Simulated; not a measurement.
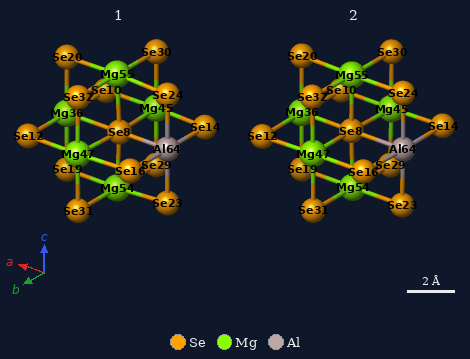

Two geometries of a defect cell of composition Se32Mg31Al (cell charge +1), drawn at one scale. One is the start of a relaxation, the other its converged end. A ball-and-stick model of the atoms within 4.2 Å of the atom that moves most (axes of the cell of the calculation (origin shifted)), seen from a free direction.

All numbers below come from an electronic-structure code, DFT, PBEsol, PAW, plane waves. (plane-wave cutoff 420 eV; k-point mesh 1 × 1 × 1; mesh shifted by (0.25, 0.25, 0.25); no spin polarisation; atoms relaxed in a fixed cell; force threshold 0.03 eV/Å; at most 80 steps)

Which geometry has the lower energy?

Structure 1 is the relaxed one. The atoms of the start lie slightly off their symmetric places, so part of the fall in energy undoes that. The largest moves, 0.17 Å, are those of Se8 and Se14. Se8 goes along −a. Largest moves by element: Se 0.17 Å, Mg 0.07 Å, Al 0.04 Å. The lattice vectors keep their values. Near-neighbour distances that change, for instance: Se8–Al64 2.797 → 2.597 Å, Se14–Al64 2.751 → 2.596 Å, Se8–Mg36 2.699 → 2.852 Å, Se16–Al64 2.725 → 2.595 Å. Among the angles between lasting bonds that change: Mg45–Se8–Mg47 178.5° → 174.2°, Mg45–Se8–Al64 88.7° → 92.9°, Mg36–Se8–Mg45 91.1° → 87.1°. The energy falls by 0.579 eV per cell of the calculation in 3 geometry steps. The largest force component goes from 1.1 to 0.0037 eV/Å.

Limits of the set-up: the cell is charged, on a uniform background, and energies carry no finite-size correction.

The PBEsol relaxation behind this (64 atoms in its input) needed 5.8 s on one NVIDIA GB300 GPU, with 8 threads of Arm Neoverse V2. Launch command: `dft run in.yaml --threads 8 --pin off --max-ram 118750MiB --runs-dir r --events-out ev --progress --plain --backend cuda --devices 0,`. The host was shared, and the program was a development build.
